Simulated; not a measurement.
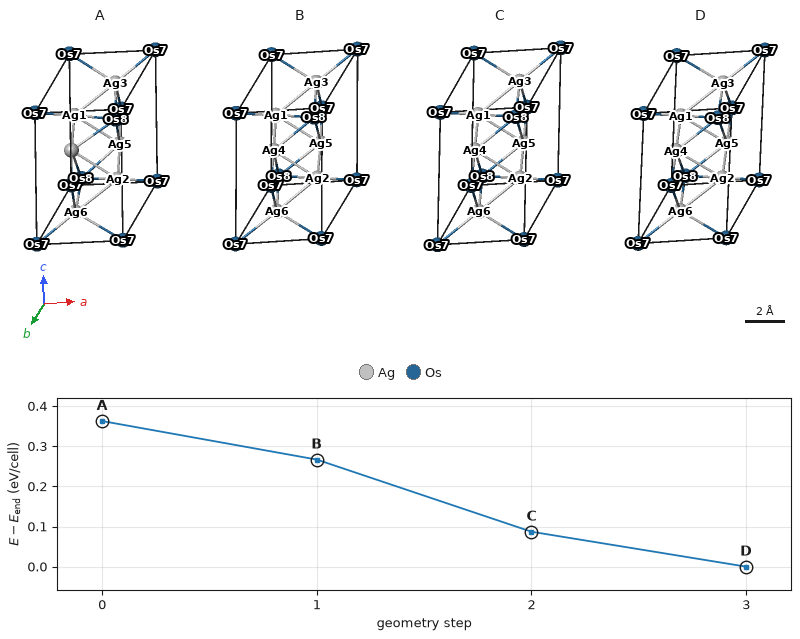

Frames of a relaxation of a crystal of Ag₃Os (built on the BiF3 (D0_3)_225 type) (coarse preliminary run), marked on the history of the run. A ball-and-stick model of the cell of the calculation, reduced to other axes, seen from a free direction. Lengths and directions refer to the drawn axes.

Theory: DFT PBE, scalar-relativistic, plane waves, PAW. Settings: plane-wave cutoff 420 eV; k-point mesh 6 × 6 × 6; occupations gaussian; smearing width 0.1 eV; no spin polarisation; cell and atoms relaxed; force threshold 0.015 eV/Å; at most 120 steps.

Describe the path.

Answer. The run was cut off at its time limit before the relaxation converged, so the last structure is only a point on the way. Os8 moves most relative to the cell: 0.15 Å roughly along [−3 0 1]. By element the largest moves are Os 0.15 Å, Ag 0.11 Å. Cell: a 4.537 → 4.633 Å (+2.1 %), b 4.581 → 4.383 Å (−4.3 %), c 7.912 → 7.865 Å (−0.6 %), α 106.2° → 108.4°, β 90.7° → 85.1°, γ 118.3° → 116.6°. Volume −1.3 %. Among the contacts that change: Ag3–Ag6 3.403 → 3.038 Å, Ag1–Os8 3.310 → 3.029 Å, Ag1–Os7 3.284 → 3.032 Å, Ag2–Os7 3.237 → 3.020 Å. The space group stays P1 (No. 1). The energy falls by 0.363 eV per cell of the calculation in 3 geometry steps. Largest force component: 0.88 eV/Å at the start, 0.086 eV/Å at the end. Pressure: −0.97 GPa at the start and −0.90 GPa at the end. From step 0 to 1: Ag6 moves most (0.17 Å), volume −5.3 %, energy −96.0 meV per cell of the calculation. From step 1 to 2: Ag6 moves most (0.07 Å), volume +3.9 %, energy −0.180 eV per cell of the calculation. From step 2 to 3: volume +0.3 %, energy −87.1 meV per cell of the calculation.

```tsv
step	E − E(0), meV/atom	largest force component, eV/Å	pressure, GPa	volume, Å³/atom
0	0.00	0.8753	-0.97	17.119
1	-12.00	0.5597	6.03	16.217
2	-34.46	0.0230	-0.20	16.844
3	-45.34	0.0865	-0.90	16.898
```

The PBE cell relaxation behind this (8 atoms in its input) was stopped at its time limit after 14 min of wall time on one thread of Arm Neoverse V2, with a peak memory of 1.1 GiB. The command was `dft run input.yaml --threads 1 --pin off --max-ram 2560MiB --backend cpu --events-out ev --progress --plain --runs-dir out`. The host was shared, and the program was a development build.
